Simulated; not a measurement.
# C$_{2}$H$_{5}$AlF$_{2}$O (SMILES CC[O][Al]([F])[F]): what the fields show

The calculation's input:

```
crystal:
  periodic: [false, false, false]
  atoms:
    - {symbol: C, position_ang: [0.354421, -0.773143, 1.120182]}
    - {symbol: C, position_ang: [0.293949, -0.952048, -0.379912]}
    - {symbol: O, position_ang: [0.236200, 0.272583, -1.068093]}
    - {symbol: Al, position_ang: [-0.576985, 1.717125, -0.951110]}
    - {symbol: F, position_ang: [-0.203361, 2.930368, -1.981048]}
    - {symbol: F, position_ang: [-1.761350, 1.989656, 0.149777]}
    - {symbol: H, position_ang: [0.419121, -1.743018, 1.619792]}
    - {symbol: H, position_ang: [-0.538897, -0.262003, 1.490001]}
    - {symbol: H, position_ang: [1.233321, -0.187952, 1.403119]}
    - {symbol: H, position_ang: [-0.574787, -1.564049, -0.650500]}
    - {symbol: H, position_ang: [1.183867, -1.484417, -0.731509]}
basis:
  gaussian: {orbitals: def2-TZVPP}
hamiltonian: {xc: pbe0, dispersion: d4}
output: {orbitals: {seedname: orbitals}}
```

Launched as:

```sh
dft run in.yaml --threads 4 --pin off --events-out ev --progress --plain --max-ram 10444MiB
```

Geometry: PBE0-D4/def2-TZVP.

Method: RKS PBE0-D4/def2-TZVPP.

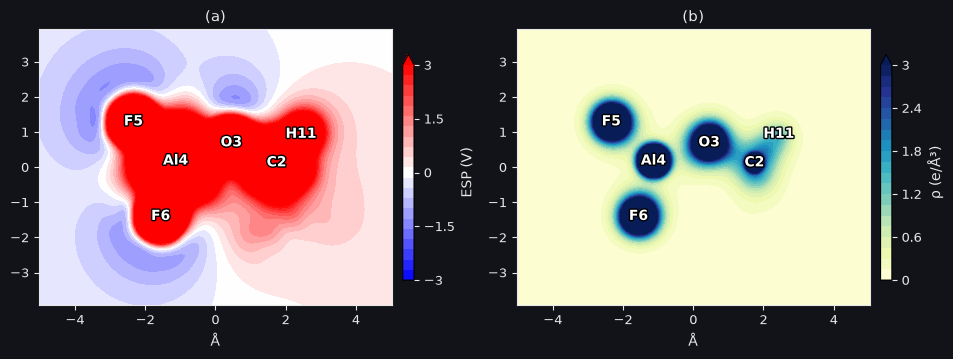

Figure 1. (a) molecular electrostatic potential; (b) electron density on the plane of atoms F5, Al4 and F6.

**What does the map show?**

The section cuts through C, O, Al, F and H sites. C–O (1.41 Å): ρ is about 2 e/Å³ halfway, with its minimum of 1.7 e/Å³ about 0.5 Å from C. Al–F (1.63 Å): the density is about 0.95 e/Å³ at the midpoint. Al–O (1.66 Å): ρ is about 0.95 e/Å³ halfway. C–H (1.09 Å): ρ is about 2.1 e/Å³ halfway. In this plane, outside the dense part of the molecule, the potential is most negative (−1.4 V) near F5.

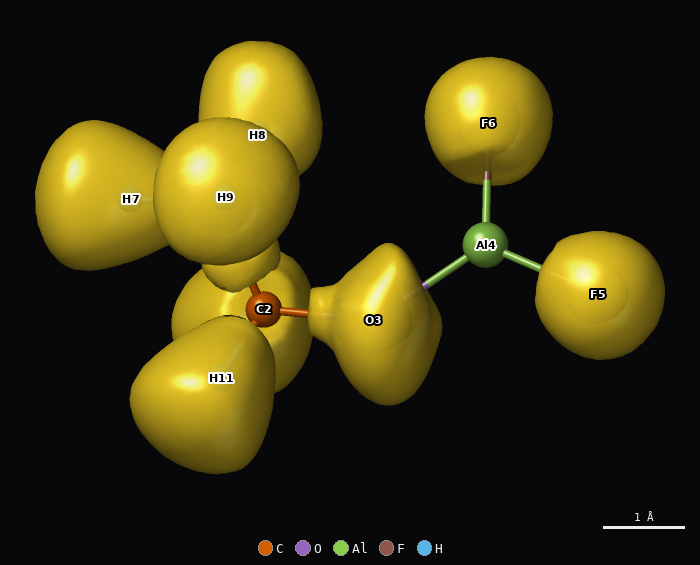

Figure 2. Isosurface of the ELF at 0.75 (yellow), seen across its widest extent. Core shells and regions of very low density are left out.

**Describe the localisation domains.**

The ELF exceeds this value in one region between bonded C–C atoms (shared pairs), five regions around hydrogen nuclei, one region on O in which the atom's valence shell and bonds are merged and two regions wrapped around F (the valence shell of each).


C–O (1.41 Å): the ELF peaks at about 0.85 between the atoms (a polar covalent bond). C–C (1.51 Å): the ELF peaks at about 0.95 between the atoms: localised, covalent bonding.

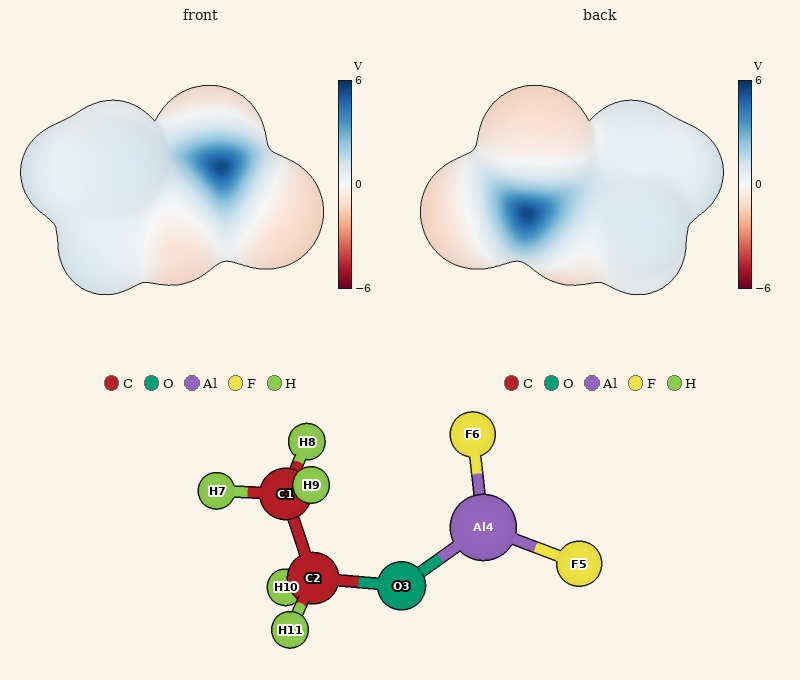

Figure 3. The electrostatic potential painted on the density surface at 0.002 e/bohr³, seen from the front and from behind; red is negative and blue positive. The bare structure is drawn below in the same view.

**Which sites attract a positive test charge, and which a negative one?**

A positive charge is drawn to the negative regions and a negative charge to the positive ones. The most negative region (about −1.2 V, or −28 kcal/mol for a unit charge) lies over F5, the most positive (about +5.1 V, or +118 kcal/mol for a unit charge) over Al4.

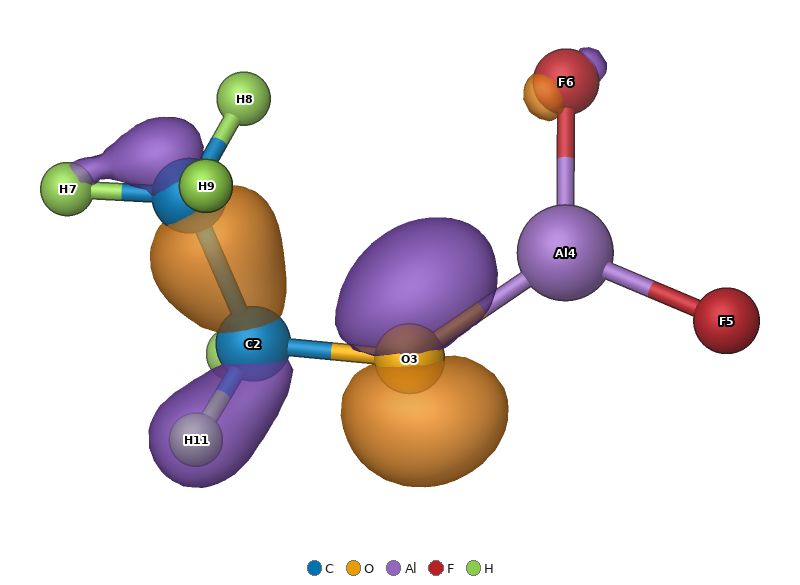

Figure 4. The HOMO−1 at ±0.2 Å⁻³ᐟ² (orange and purple are the two phases), seen across its widest extent.

**Where does this orbital lie, and at what energy?**

It lies mainly on O3 (about 50 %), C2 (about 15 %) and C1 (about 15 %). Its energy is −8.77 eV.

Timing: a run of the PBE0-D4/def2-TZVPP single point behind this (11 atoms in its input) needed 2.5 s of wall time on 4 threads of Arm Neoverse V2. The host was shared with other jobs. The program was a development build.
